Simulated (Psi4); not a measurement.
**Run report: ZnH2, field calculation**

ZnH2, SMILES [ZnH2], computed with MS2/aug-cc-pVDZ-DK, RKS, DKH2, in an applied electric field (Psi4 1.11).

The geometry comes from this level: PBE0-D4/def2-TZVP.

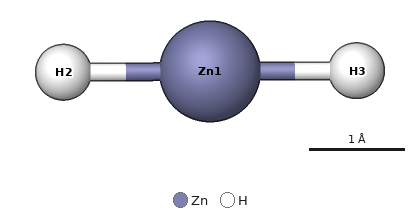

Figure 1. The structure as given in the input (ball-and-stick view, seen on its broad side; atoms are numbered from 1 in the order of the input). Sticks mark near contacts. Bond lengths as drawn: H–Zn 1.54 Å.

**Summary**

```tsv
quantity	value
outcome	converged
total energy	−1796.840082 hartree
basis functions	77
HOMO	−7.25 eV
LUMO	−1.34 eV
dipole moment	0.34 D
hardware	1 thread of Intel Xeon (Granite Rapids), 16 GiB of memory available, shared host
wall time	7.8 s
peak memory	1.4 GiB
```

**The input (h2zn.in)**
```
memory 1600 mb

molecule {
  0 1
  Zn    -0.003700    -0.021600    -0.004400
  H      0.590600     1.324200     0.465500
  H     -0.597900    -1.367400    -0.474400
  symmetry c1
  no_reorient
  no_com
}

set globals {
  scf_type       disk_df
  perturb_h      true
  perturb_with   dipole
  perturb_dipole [0.0, 0.0, 0.005]
  relativistic   dkh
  dkh_order      2
}

energy_value, wavefunction = energy('ms2/aug-cc-pVDZ-DK', return_wfn=True)
```

Run as:
```bash
psi4 -i h2zn.in -o h2zn.out -n 1
```

**Log**
```
Psi4 1.11 release

Relativistic analytic gradients are not implemented yet, re-routing to finite differences.

   => Loading Basis Set <=

    Name: AUG-CC-PVDZ-DK
    Role: ORBITAL
    Keyword: BASIS

         ---------------------------------------------------------
                                   SCF
                              RKS Reference
                        1 Threads,   1525 MiB Core
         ---------------------------------------------------------

  ==> Geometry <==

    Molecular point group: c1
    Full point group: C1

    Geometry (in Angstrom), charge = 0, multiplicity = 1:

       Center              X                  Y                   Z               Mass
    ------------   -----------------  -----------------  -----------------  -----------------
         ZN          -0.003700000000    -0.021600000000    -0.004400000000    63.929142010000
         H            0.590600000000     1.324200000000     0.465500000000     1.007825032230
         H           -0.597900000000    -1.367400000000    -0.474400000000     1.007825032230

  Running in c1 symmetry.

  Rotational constants: A =   7632.58883  B =      3.48414  C =      3.48255 [cm^-1]
  Rotational constants: A = 228819256.51254  B = 104451.81878  C = 104404.16056 [MHz]
  Nuclear repulsion =   20.728578418413736

  Charge       = 0
  Multiplicity = 1
  Electrons    = 32
  Nalpha       = 16
  Nbeta        = 16

  ==> Algorithm <==

  SCF Algorithm Type is DISK_DF.
  DIIS enabled.
  MOM disabled.
  Fractional occupation disabled.
  Guess Type is SAD.
  Energy threshold   = 1.00e-06
  Density threshold  = 1.00e-06
  Integral threshold = 1.00e-12

  ==> Primary Basis <==

  Basis Set: AUG-CC-PVDZ-DK
    Blend: AUG-CC-PVDZ-DK
    Number of shells: 29
    Number of basis functions: 77
    Number of Cartesian functions: 87
    Spherical Harmonics?: true
    Max angular momentum: 3

  ==> DFT Potential <==

   => LibXC <=

    Version 7.1.2

   => Composite Functional: MGGA_MS2 <=

    MGGA_MS2 Meta-GGA XC Functional

    Deriv               =              1
    GGA                 =           TRUE
    Meta                =           TRUE

    Exchange Hybrid     =          FALSE
    MP2 Hybrid          =          FALSE

   => Exchange Functionals <=

    1.0000    XC_MGGA_X_MS2

   => Correlation Functionals <=

    1.0000   XC_GGA_C_REGTPSS

   => LibXC Density Thresholds  <==

    XC_GGA_C_REGTPSS:  1.00E-15
    XC_MGGA_X_MS2:  1.00E-15

   => Molecular Quadrature <=

    Radial Scheme          =       TREUTLER
    Pruning Scheme         =           NONE
    Nuclear Scheme         =       TREUTLER

    Blocking Scheme        =         OCTREE
    BS radius alpha        =              1
    Pruning alpha          =              1
    Radial Points          =             75
    Spherical Points       =            302
    Total Points           =          66770
    Total Blocks           =            567
    Max Points             =            256
    Max Functions          =             77
    Weights Tolerance      =       1.00E-15

   => Loading Basis Set <=

    Name: (AUG-CC-PVDZ-DK AUX)
    Role: JKFIT
    Keyword: DF_BASIS_SCF

   => Loading Basis Set <=

    Name: (AUG-CC-PVDZ-DK AUX)
    Role: DECON
    Keyword: BASIS_RELATIVISTIC

  ==> Integral Setup <==

  ==> DiskDFJK: Density-Fitted J/K Matrices <==

    J tasked:                  Yes
    K tasked:                   No
    wK tasked:                  No
    Integrals threads:           1
    Memory [MiB]:              772
    Algorithm:                Core
    Integral Cache:           NONE
    Schwarz Cutoff:          1E-12
    Fitting Condition:       1E-10

   => Auxiliary Basis Set <=

  Basis Set: (AUG-CC-PVDZ-DK AUX)
    Blend: DEF2-UNIVERSAL-JKFIT
    Number of shells: 70
    Number of basis functions: 300
    Number of Cartesian functions: 417
    Spherical Harmonics?: true
    Max angular momentum: 6

  Cached 100.0% of DFT collocation blocks in 0.363 [GiB].

  Perturbing V by 0.005000 mu(z).
    Computing 2-order Douglas-Kroll-Hess integrals.
    Adding Douglas-Kroll-Hess corrections to the potential integrals.
  Minimum eigenvalue in the overlap matrix is 5.3761847705E-04.
  Reciprocal condition number of the overlap matrix is 1.0246854679E-04.
    Using symmetric orthogonalization.

  ==> Pre-Iterations <==

  SCF Guess: Superposition of Atomic Densities via on-the-fly atomic UHF (no occupation information).

   -------------------------
    Irrep   Nso     Nmo
   -------------------------
     A         77      77
   -------------------------
    Total      77      77
   -------------------------

  ==> Iterations <==

                           Total Energy        Delta E     RMS |[F,P]|

   @DF-RKS iter SAD: -1794.06412925523659   -1.79406e+03   0.00000e+00
   @DF-RKS iter   1: -1793.88849965955092    1.75630e-01   5.50857e-02 ADIIS/DIIS
   @DF-RKS iter   2: -1744.75495952014194    4.91335e+01   1.18698e-01 ADIIS
   @DF-RKS iter   3: -1793.59915923106178   -4.88442e+01   6.18879e-02 ADIIS/DIIS
   @DF-RKS iter   4: -1796.81873197818686   -3.21957e+00   4.45643e-03 ADIIS/DIIS
   @DF-RKS iter   5: -1796.83787569980495   -1.91437e-02   1.48211e-03 ADIIS/DIIS
   @DF-RKS iter   6: -1796.84006067641417   -2.18498e-03   9.77024e-05 DIIS
   @DF-RKS iter   7: -1796.84008086967310   -2.01933e-05   1.79269e-05 DIIS
   @DF-RKS iter   8: -1796.84008159143491   -7.21762e-07   1.72814e-06 DIIS
   @DF-RKS iter   9: -1796.84008160487906   -1.34442e-08   7.09535e-07 DIIS
  Energy and wave function converged.

  ==> Post-Iterations <==

   Electrons on quadrature grid:
      Ntotal   =   31.9999974895 ; deviation = -2.511e-06

    Orbital Energies [Eh]
    ---------------------

    Doubly Occupied:

       1A   -350.414613     2A    -42.881112     3A    -37.047210
       4A    -37.047209     5A    -37.043373     6A     -4.916031
       7A     -3.167858     8A     -3.167858     9A     -3.162811
      10A     -0.440106    11A     -0.412585    12A     -0.412585
      13A     -0.410397    14A     -0.410396    15A     -0.318072
      16A     -0.266356

    Virtual:

      17A     -0.049157    18A     -0.047042    19A     -0.004136
      20A      0.000730    21A      0.022595    22A      0.037600
      23A      0.045505    24A      0.084041    25A      0.096598
      26A      0.125789    27A      0.145501    28A      0.146384
      29A      0.168980    30A      0.169006    31A      0.196775
      32A      0.208047    33A      0.210021    34A      0.283160
      35A      0.328504    36A      0.328670    37A      0.398124
      38A      0.455695    39A      0.461451    40A      0.461583
      41A      0.683368    42A      0.691052    43A      0.719737
      44A      0.719805    45A      0.726348    46A      0.726420
      47A      0.800157    48A      1.169784    49A      1.169826
      50A      1.205438    51A      1.388239    52A      1.388260
      53A      1.483336    54A      1.580299    55A      1.580299
      56A      1.587187    57A      1.587203    58A      1.791258
      59A      1.791274    60A      2.040291    61A      2.091883
      62A      2.119114    63A      2.119124    64A      2.782411
      65A      3.337416    66A      3.649488    67A      3.649503
      68A      3.684222    69A      3.684233    70A      4.081681
      71A      6.436306    72A      6.436306    73A      6.440784
      74A      6.440792    75A      6.603848    76A      6.603851
      77A      7.053544

    Final Occupation by Irrep:
              A
    DOCC [    16 ]
    NA   [    16 ]
    NB   [    16 ]

  @DF-RKS Final Energy: -1796.84008160487906

   => Energetics <=

    Nuclear Repulsion Energy =             20.7285784184137363
    One-Electron Energy =               -2544.4774042876197200
    Two-Electron Energy =                 799.4532146530798400
    DFT Exchange-Correlation Energy =     -72.5444703887529414
    Empirical Dispersion Energy =           0.0000000000000000
    VV10 Nonlocal Energy =                  0.0000000000000000
    Total Energy =                      -1796.8400816048790603

Computation Completed

Properties will be evaluated at   0.000000,   0.000000,   0.000000 [a0]

Properties computed using the SCF density matrix

 Multipole Moments:

 ------------------------------------------------------------------------------------
     Multipole            Electronic (a.u.)      Nuclear  (a.u.)        Total (a.u.)
 ------------------------------------------------------------------------------------

 L = 1.  Multiply by 2.5417464519 to convert [e a0] to [Debye]
 Dipole X            :          0.2166130           -0.2235546           -0.0069416
 Dipole Y            :          1.2905660           -1.3061787           -0.0156127
 Dipole Z            :          0.1342104           -0.2662624           -0.1320520
 Magnitude           :                                                    0.1331529

 ------------------------------------------------------------------------------------

	total time  =          6 seconds =       0.10 minutes

    Psi4 run time: 0:00:06.88
```

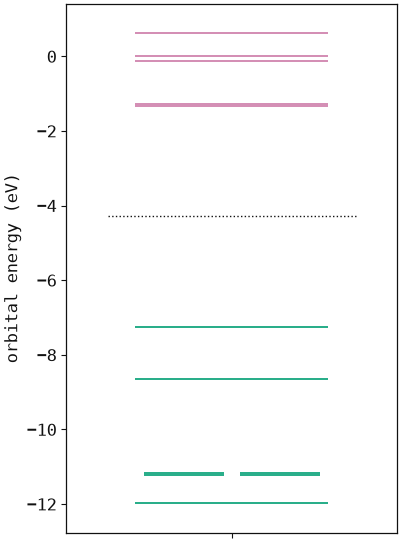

Figure 2. Orbital energies near the frontier; the dotted line parts filled from empty levels, and levels within 0.02 eV of each other stand side by side. Highest filled −7.25 eV, lowest empty −1.34 eV, 5.91 eV apart.
